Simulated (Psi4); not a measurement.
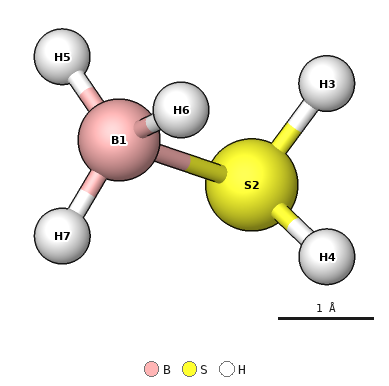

Figure 1. The structure (ball-and-stick view, seen at a tilt; atoms are numbered from 1 in the order of the input). Bond lengths as drawn: B–H 1.18 Å, B–S 2.04 Å and H–S 1.34 Å.

## Single-point calculation, with input and output: BH5S

- system: BH5S (B(H2S)H3)
- method: CCSD(T)/def2-SVP, RHF (Psi4 1.11)

The geometry comes from this level: GFN2-xTB.

Input (input.dat):
```
memory 1.6 GB

molecule mol {
  B      0.24118575    -0.41052410    -1.54407632
  S      0.25331779    -0.43711255     2.31005791
  H      0.95667385     1.96060975     2.67400026
  H     -2.18155653     0.12791556     2.67367901
  H      2.41920849    -0.41003277    -2.03262721
  H     -0.85604593     1.47317379    -2.04423013
  H     -0.83280230    -2.30404858    -2.03680351
  units au
  symmetry c1
}

set {
  basis           def2-SVP
  puream          true
  scf_type        pk
  num_frozen_docc 6
  d_convergence   1e-10
  e_convergence   1e-10
}

energy_value, wavefunction = energy('ccsd(t)', return_wfn=True)
print_variables()
```

Machine: 1 thread of Intel Xeon @ 2.60GHz (Ice Lake), 24 GiB of memory available, shared host.

Launch command:
```bash
psi4 -n 1 input.dat output.dat
```

Output:
```
Psi4 1.11 release

   => Loading Basis Set <=

    Name: DEF2-SVP
    Role: ORBITAL
    Keyword: BASIS

         ---------------------------------------------------------
                                   SCF
                              RHF Reference
                        1 Threads,   1525 MiB Core
         ---------------------------------------------------------

  ==> Geometry <==

    Molecular point group: c1
    Full point group: C1

    Geometry (in Bohr), charge = 0, multiplicity = 1:

       Center              X                  Y                   Z               Mass
    ------------   -----------------  -----------------  -----------------  -----------------
         B            0.027610515551    -0.043165831651    -2.712038978002    11.009305360000
         S            0.039742555551    -0.069754281651     1.142095251998    31.972071174400
         H            0.743098615551     2.327968018349     1.506037601998     1.007825032230
         H           -2.395131764449     0.495273828349     1.505716351998     1.007825032230
         H            2.205633255551    -0.042674501651    -3.200589868002     1.007825032230
         H           -1.069621164449     1.840532058349    -3.212192788002     1.007825032230
         H           -1.046377534449    -1.936690311651    -3.204766168002     1.007825032230

  Running in c1 symmetry.

  Rotational constants: A =      2.26968  B =      0.35170  C =      0.34953 [cm^-1]
  Rotational constants: A =  68043.32009  B =  10543.63066  C =  10478.68405 [MHz]
  Nuclear repulsion =   54.189536810865818

  Charge       = 0
  Multiplicity = 1
  Electrons    = 26
  Nalpha       = 13
  Nbeta        = 13

  ==> Algorithm <==

  SCF Algorithm Type is PK.
  DIIS enabled.
  MOM disabled.
  Fractional occupation disabled.
  Guess Type is SAD.
  Energy threshold   = 1.00e-10
  Density threshold  = 1.00e-10
  Integral threshold = 1.00e-12

  ==> Primary Basis <==

  Basis Set: DEF2-SVP
    Blend: DEF2-SVP
    Number of shells: 29
    Number of basis functions: 57
    Number of Cartesian functions: 59
    Spherical Harmonics?: true
    Max angular momentum: 2

  ==> Integral Setup <==

  Using in-core PK algorithm.
   Calculation information:
      Number of atoms:                   7
      Number of AO shells:              29
      Number of primitives:             55
      Number of atomic orbitals:        59
      Number of basis functions:        57

      Integral cutoff                 1.00e-12
      Number of threads:                 1

  Performing in-core PK
  Using 2734062 doubles for integral storage.
  We computed 94223 shell quartets total.
  Whereas there are 94830 unique shell quartets.

  ==> DiskJK: Disk-Based J/K Matrices <==

    J tasked:                  Yes
    K tasked:                  Yes
    wK tasked:                  No
    Memory [MiB]:             1144
    Schwarz Cutoff:          1E-12

  Minimum eigenvalue in the overlap matrix is 4.6347514598E-03.
  Reciprocal condition number of the overlap matrix is 9.3268890129E-04.
    Using symmetric orthogonalization.

  ==> Pre-Iterations <==

  SCF Guess: Superposition of Atomic Densities via on-the-fly atomic UHF (no occupation information).

   -------------------------
    Irrep   Nso     Nmo
   -------------------------
     A         57      57
   -------------------------
    Total      57      57
   -------------------------

  ==> Iterations <==

                        Total Energy        Delta E     RMS |[F,P]|

   @RHF iter SAD:  -424.51065070725372   -4.24511e+02   0.00000e+00
   @RHF iter   1:  -424.86238326006003   -3.51733e-01   4.99160e-03 ADIIS/DIIS
   @RHF iter   2:  -424.93203033102606   -6.96471e-02   1.64215e-03 ADIIS/DIIS
   @RHF iter   3:  -424.93887994789804   -6.84962e-03   4.37362e-04 ADIIS/DIIS
   @RHF iter   4:  -424.93978860024691   -9.08652e-04   9.33944e-05 DIIS
   @RHF iter   5:  -424.93983142581862   -4.28256e-05   1.92357e-05 DIIS
   @RHF iter   6:  -424.93983320607055   -1.78025e-06   4.04119e-06 DIIS
   @RHF iter   7:  -424.93983328488827   -7.88177e-08   9.36994e-07 DIIS
   @RHF iter   8:  -424.93983328961417   -4.72591e-09   1.92229e-07 DIIS
   @RHF iter   9:  -424.93983328982654   -2.12367e-10   3.53913e-08 DIIS
   @RHF iter  10:  -424.93983328983376   -7.21911e-12   9.60819e-09 DIIS
   @RHF iter  11:  -424.93983328983398   -2.27374e-13   2.55997e-09 DIIS
   @RHF iter  12:  -424.93983328983433   -3.41061e-13   5.77320e-10 DIIS
   @RHF iter  13:  -424.93983328983404    2.84217e-13   8.43874e-11 DIIS
  Energy and wave function converged.

  ==> Post-Iterations <==

    Orbital Energies [Eh]
    ---------------------

    Doubly Occupied:

       1A    -91.997210     2A     -9.032135     3A     -7.549728
       4A     -6.719641     5A     -6.718784     6A     -6.717032
       7A     -1.052430     8A     -0.692481     9A     -0.644747
      10A     -0.559547    11A     -0.454819    12A     -0.443705
      13A     -0.430583

    Virtual:

      14A      0.132957    15A      0.141299    16A      0.218433
      17A      0.282207    18A      0.282376    19A      0.349861
      20A      0.421277    21A      0.425265    22A      0.440408
      23A      0.488468    24A      0.488715    25A      0.618577
      26A      0.684239    27A      0.762429    28A      0.781301
      29A      0.807818    30A      0.915700    31A      0.931960
      32A      0.954687    33A      0.966376    34A      1.027111
      35A      1.120434    36A      1.249614    37A      1.269024
      38A      1.323425    39A      1.328931    40A      1.699876
      41A      1.700566    42A      1.719914    43A      1.761825
      44A      1.772083    45A      1.818063    46A      1.901845
      47A      1.933465    48A      2.112976    49A      2.116697
      50A      2.161621    51A      2.453746    52A      2.487104
      53A      2.492672    54A      2.534829    55A      2.868868
      56A      2.976686    57A      2.983900

    Final Occupation by Irrep:
              A
    DOCC [    13 ]
    NA   [    13 ]
    NB   [    13 ]

  @RHF Final Energy:  -424.93983328983404

   => Energetics <=

    Nuclear Repulsion Energy =             54.1895368108658175
    One-Electron Energy =                -692.2330522466347702
    Two-Electron Energy =                 213.1036821459349540
    Total Energy =                       -424.9398332898340414

Computation Completed

Properties will be evaluated at   0.000000,   0.000000,   0.000000 [a0]

Properties computed using the SCF density matrix

 Multipole Moments:

 ------------------------------------------------------------------------------------
     Multipole            Electronic (a.u.)      Nuclear  (a.u.)        Total (a.u.)
 ------------------------------------------------------------------------------------

 L = 1.  Multiply by 2.5417464519 to convert [e a0] to [Debye]
 Dipole X            :          0.5146142           -0.7884651           -0.2738509
 Dipole Y            :         -0.8862802            1.3525114            0.4662312
 Dipole Z            :          3.4217630           -1.8924657            1.5292973
 Magnitude           :                                                    1.6220715

 ------------------------------------------------------------------------------------

	total time  =          1 seconds =       0.02 minutes
 MINTS: Wrapper to libmints.

   Calculation information:
      Number of threads:                 1
      Number of atoms:                   7
      Number of AO shells:              29
      Number of SO shells:              29
      Number of primitives:             55
      Number of atomic orbitals:        59
      Number of basis functions:        57

      Number of irreps:                  1
      Integral cutoff                 1.00e-12
      Number of functions per irrep: [  57 ]

 OEINTS: Overlap, kinetic, potential, dipole, and quadrupole integrals
         stored in file 35.

      Computing two-electron integrals...done
      Computed 1336722 non-zero two-electron integrals.
        Stored in file 33.

	Wfn Parameters:
	--------------------
	Wavefunction         = CCSD_T
	Number of irreps     = 1
	Number of MOs        = 57
	Number of active MOs = 51
	AO-Basis             = NONE
	Semicanonical        = false
	Reference            = RHF
	Print Level          = 1

	IRREP	# MOs	# FZDC	# DOCC	# SOCC	# VIRT	# FZVR
	-----	-----	------	------	------	------	------
	 A	   57	    6	    7	    0	    44	    0
	Transforming integrals...
	IWL integrals will be deleted.
	(OO|OO)...
	Presorting SO-basis two-electron integrals.
	Sorting File: SO Ints (nn|nn) nbuckets = 1
	Constructing frozen core operators
	Starting first half-transformation.
	Sorting half-transformed integrals.
	First half integral transformation complete.
	Starting second half-transformation.
	Two-electron integral transformation complete.
	(OO|OV)...
	Starting second half-transformation.
	Two-electron integral transformation complete.
	(OO|VV)...
	Starting second half-transformation.
	Two-electron integral transformation complete.
	(OV|OO)...
	Starting first half-transformation.
	Sorting half-transformed integrals.
	First half integral transformation complete.
	Starting second half-transformation.
	Two-electron integral transformation complete.
	(OV|OV)...
	Starting second half-transformation.
	Two-electron integral transformation complete.
	(OV|VV)...
	Starting second half-transformation.
	Two-electron integral transformation complete.
	(VV|OO)...
	Starting first half-transformation.
	Sorting half-transformed integrals.
	First half integral transformation complete.
	Starting second half-transformation.
	Two-electron integral transformation complete.
	(VV|OV)...
	Starting second half-transformation.
	Two-electron integral transformation complete.
	(VV|VV)...
	Starting second half-transformation.
	Two-electron integral transformation complete.
	Frozen core energy     =   -443.08865365000753

	Size of irrep 0 of <ab|cd> integrals:      3.748 (MW) /     29.985 (MB)
	Total:                                     3.748 (MW) /     29.985 (MB)

	Size of irrep 0 of <ia|bc> integrals:      0.596 (MW) /      4.770 (MB)
	Total:                                     0.596 (MW) /      4.770 (MB)

	Size of irrep 0 of tijab amplitudes:       0.095 (MW) /      0.759 (MB)
	Total:                                     0.095 (MW) /      0.759 (MB)

	Nuclear Rep. energy          =     54.18953681086582
	SCF energy                   =   -424.93983328983404
	One-electron energy          =    -63.52480753921481
	Two-electron energy          =     27.48409108852219
	Reference energy             =   -424.93983328983433

	total time  =          1 seconds =       0.02 minutes
            **************************
            *                        *
            *        CCENERGY        *
            *                        *
            **************************

    Nuclear Rep. energy (wfn)     =   54.189536810865818
    SCF energy          (wfn)     = -424.939833289834041
    Reference energy    (file100) = -424.939833289834326

    Input parameters:
    -----------------
    Wave function   =     CCSD_T
    Reference wfn   =     RHF
    Brueckner       =     No
    Memory (Mbytes) =     1600.0
    Maxiter         =     50
    R_Convergence   =     1.0e-07
    E_Convergence   =     1.0e-10
    Restart         =     Yes
    DIIS            =     Yes
    AO Basis        =     NONE
    ABCD            =     NEW
    Cache Level     =     2
    Cache Type      =     LOW
    Print Level     =     1
    Num. of threads =     1
    # Amps to Print =     10
    Print MP2 Amps? =     No
    Analyze T2 Amps =     No
    Print Pair Ener =     No
    Local CC        =     No
    SCS-MP2         =     False
    SCSN-MP2        =     False
    SCS-CCSD        =     False

MP2 correlation energy -0.2556855661043183
                Solving CC Amplitude Equations
                ------------------------------
  Iter             Energy              RMS        T1Diag      D1Diag    New D1Diag    D2Diag
  ----     ---------------------    ---------   ----------  ----------  ----------   --------
     0        -0.255685566104318    0.000e+00    0.000000    0.000000    0.000000    0.121548
     1        -0.287083562015406    5.616e-02    0.005784    0.012762    0.012762    0.136682
     2        -0.297237283837476    1.772e-02    0.007633    0.016776    0.016776    0.144766
     3        -0.297686338102296    3.786e-03    0.008231    0.018528    0.018528    0.145996
     4        -0.297704344725800    1.207e-03    0.008397    0.018999    0.018999    0.146373
     5        -0.297700018331045    3.590e-04    0.008455    0.019208    0.019208    0.146419
     6        -0.297698638926570    1.217e-04    0.008475    0.019286    0.019286    0.146422
     7        -0.297699362016556    3.868e-05    0.008480    0.019306    0.019306    0.146422
     8        -0.297699454897459    1.131e-05    0.008481    0.019311    0.019311    0.146422
     9        -0.297699278199332    3.401e-06    0.008481    0.019311    0.019311    0.146422
    10        -0.297699279052883    1.141e-06    0.008481    0.019311    0.019311    0.146422
    11        -0.297699305180377    3.276e-07    0.008481    0.019311    0.019311    0.146422
    12        -0.297699319006993    1.074e-07    0.008481    0.019311    0.019311    0.146422
    13        -0.297699321496411    2.707e-08    0.008481    0.019311    0.019311    0.146422
    14        -0.297699321635654    8.655e-09    0.008481    0.019311    0.019311    0.146422
    15        -0.297699321627536    2.959e-09    0.008481    0.019311    0.019311    0.146422
    16        -0.297699321637944    1.079e-09    0.008481    0.019311    0.019311    0.146422

    Iterations converged.

    Largest TIA Amplitudes:
              4   2        -0.0100011867
              2   1        -0.0088460271
              5   3         0.0073551882
              2  22        -0.0068892713
              4  15        -0.0066331091
              6   2        -0.0065829855
              3  21        -0.0065381429
              4  23        -0.0063724472
              6  11        -0.0055635342
              2  25        -0.0053300211

    Largest TIjAb Amplitudes:
      2   2   1   1        -0.0457377870
      3   3   1   1        -0.0404280383
      4   4   2   2        -0.0331962792
      6   6   8   8        -0.0275746485
      5   5   3   3        -0.0245696839
      3   3  13  13        -0.0245674850
      5   5   6   6        -0.0239085833
      6   6  17  17        -0.0233945387
      1   1   2   2        -0.0209498682
      2   3   1   0         0.0209368640

    SCF energy       (wfn)                    = -424.939833289834041
    Reference energy (file100)                = -424.939833289834326

    Opposite-spin MP2 correlation energy      =   -0.207137478910690
    Same-spin MP2 correlation energy          =   -0.048548087193628
    Singles MP2 correlation energy            =   -0.000000000000000
    MP2 correlation energy                    =   -0.255685566104318
      * MP2 total energy                      = -425.195518855938644

    Opposite-spin CCSD correlation energy     =   -0.249112029307633
    Same-spin CCSD correlation energy         =   -0.048587292330311
    Singles CCSD correlation energy           =    0.000000000000000
    CCSD correlation energy                   =   -0.297699321637944
      * CCSD total energy                     = -425.237532611472261

            **************************
            *                        *
            *        CCTRIPLES       *
            *                        *
            **************************

    Wave function   =    CCSD_T
    Reference wfn   =      RHF

    Nuclear Rep. energy (wfn)                =   54.189536810865818
    SCF energy          (wfn)                = -424.939833289834041
    Reference energy    (file100)            = -424.939833289834326
    CCSD energy         (file100)            =   -0.297699321637944
    Total CCSD energy   (file100)            = -425.237532611472261

    Number of ijk index combinations:               84
    Approx. words needed per explicit thread:          340736
    Number of threads for explicit ijk threading:    1

    MKL num_threads set to 1 for explicit threading.

    (T) energy                                =   -0.007113801569435
      * CCSD(T) total energy                  = -425.244646413041721

  Variable Map:
  ----------------------------------------------------------------------------
  "(T) CORRECTION ENERGY"                 =>      -0.007113801569
  "CC D1 DIAGNOSTIC"                      =>       0.019310736405
  "CC D2 DIAGNOSTIC"                      =>       0.146422336595
  "CC NEW D1 DIAGNOSTIC"                  =>       0.019310736405
  "CC T1 DIAGNOSTIC"                      =>       0.008480936055
  "CCSD CORRELATION ENERGY"               =>      -0.297699321638
  "CCSD DOUBLES ENERGY"                   =>      -0.297699321638
  "CCSD ITERATIONS"                       =>      16.000000000000
  "CCSD OPPOSITE-SPIN CORRELATION ENERGY" =>      -0.249112029308
  "CCSD SAME-SPIN CORRELATION ENERGY"     =>      -0.048587292330
  "CCSD SINGLES ENERGY"                   =>       0.000000000000
  "CCSD TOTAL ENERGY"                     =>    -425.237532611472
  "CCSD(T) CORRELATION ENERGY"            =>      -0.304813123207
  "CCSD(T) TOTAL ENERGY"                  =>    -425.244646413042
  "CURRENT CORRELATION ENERGY"            =>      -0.304813123207
  "CURRENT ENERGY"                        =>    -425.244646413042
  "CURRENT REFERENCE ENERGY"              =>    -424.939833289834
  "DD SOLVATION ENERGY"                   =>       0.000000000000
  "HF KINETIC ENERGY"                     =>     424.794299795257
  "HF POTENTIAL ENERGY"                   =>    -849.734133085091
  "HF TOTAL ENERGY"                       =>    -424.939833289834
  "HF VIRIAL RATIO"                       =>       2.000342597569
  "MP2 CORRELATION ENERGY"                =>      -0.255685566104
  "MP2 DOUBLES ENERGY"                    =>      -0.255685566104
  "MP2 OPPOSITE-SPIN CORRELATION ENERGY"  =>      -0.207137478911
  "MP2 SAME-SPIN CORRELATION ENERGY"      =>      -0.048548087194
  "MP2 SINGLES ENERGY"                    =>      -0.000000000000
  "MP2 TOTAL ENERGY"                      =>    -425.195518855939
  "NUCLEAR REPULSION ENERGY"              =>      54.189536810866
  "ONE-ELECTRON ENERGY"                   =>    -692.233052246635
  "PCM POLARIZATION ENERGY"               =>       0.000000000000
  "PE ENERGY"                             =>       0.000000000000
  "SCF ITERATION ENERGY"                  =>    -424.939833289834
  "SCF ITERATIONS"                        =>      13.000000000000
  "SCF TOTAL ENERGY"                      =>    -424.939833289834
  "TWO-ELECTRON ENERGY"                   =>     213.103682145935

  Array Variable Map:
  ----------------------------------------------------------------------------
  "CURRENT DIPOLE"                        =>      -0.273850891035 ... 1.529297268060 1 by 3
  "SCF DIPOLE"                            =>      -0.273850891035 ... 1.529297268060 1 by 3
  "SCF TOTAL ENERGIES"                    =>    -424.510650707254 ... -424.939833289834 1 by 14

    Psi4 run time: 0:00:03.99
```

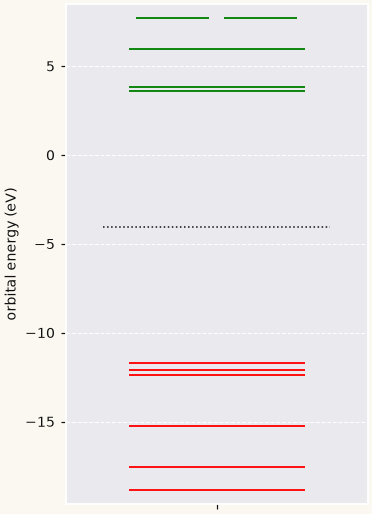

Figure 2. Orbital energies near the frontier (SCF reference); the dotted line parts filled from empty levels, and levels within 0.02 eV of each other stand side by side. Highest filled −11.72 eV, lowest empty 3.62 eV, 15.34 eV apart.

Summary:

- outcome: converged
- total energy: −425.244646 hartree
- SCF energy: −424.939833 hartree
- MP2 energy: −425.195519 hartree
- CCSD energy: −425.237533 hartree
- correlation energy: −0.304813 hartree
- (T) correction: −0.007114 hartree
- basis functions: 57
- T1 diagnostic: 0.008
- HOMO of the SCF reference: −11.72 eV
- LUMO of the SCF reference: 3.62 eV
- wall time: 5.4 s
- peak memory: 0.26 GiB
